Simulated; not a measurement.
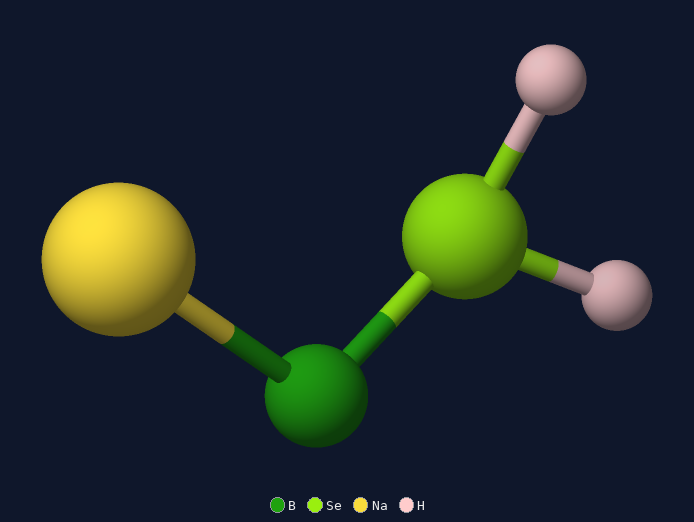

A ball-and-stick model of a molecule. Every bond is drawn as one stick, whatever its order.

> Which formula does it have?

BH2NaSe, 5 atoms: 1 boron, 2 hydrogen, 1 sodium and 1 selenium.

> Count the bonded pairs by element.

2 Se–H, 1 B–Se, 1 B–Na. Sticks follow a distance rule.

> How many atoms are distinct by symmetry?

5: 1 B, 1 Se, 1 Na, 1 H, 1 H.

> Which point group does it belong to?

C1.

The parts below concern this one geometry. Atoms keep their numbers from picture to picture. Computed geometry: PBE0-D4/def2-TZVP optimisation. No frequency run is at hand to confirm it as a minimum.

Electronic properties

No frequency run is at hand to confirm it as a minimum. Properties computed with RKS PBE0-D4/def2-TZVPP.

Predict the main results.

- HOMO energy (Kohn–Sham orbital): −3.97 eV
- LUMO energy (Kohn–Sham orbital): −1.40 eV
- HOMO–LUMO gap: 2.58 eV

Charges

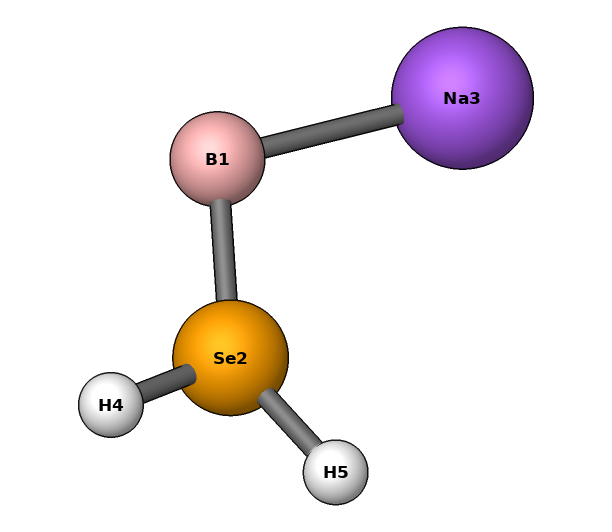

The questions are on Mulliken charges. No frequency run is at hand to confirm it as a minimum. Properties computed with RKS PBE0-D4/def2-TZVP.

Give the Mulliken charges atom by atom.

```
atom  value (e)
  B1      −0.42
 Se2      −0.08
 Na3       0.38
  H4       0.10
  H5       0.01
```

Dipole moment

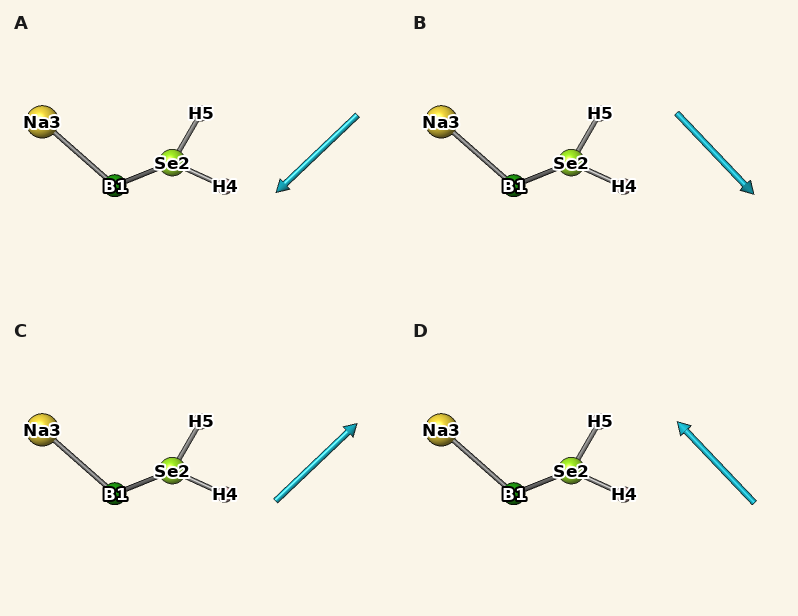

The same molecule four times, each with an arrow. No frequency run is at hand to confirm it as a minimum. Properties computed with RKS PBE0-D4/def2-TZVP.

> Which arrow points along the dipole moment, from the negative to the positive end?

D. The dipole moment is 5.36 D; it points from the side of H4 to the side of Na3 (the outermost atoms at the two ends).

Mulliken values depend strongly on the basis set and can even reverse the polarity of a bond.

Wall times with 5 atoms in the input: PBE0-D4/def2-TZVPP, 2.1 s; PBE0-D4/def2-TZVP, 34 s. They ran on 2 threads of Arm Neoverse V2. Launch command: `dft run in.yaml --threads 2 --pin off --events-out ev --progress --plain --max-ram 4352MiB`. This isn't a like-for-like benchmark. The hosts were shared, and the program was a development build.
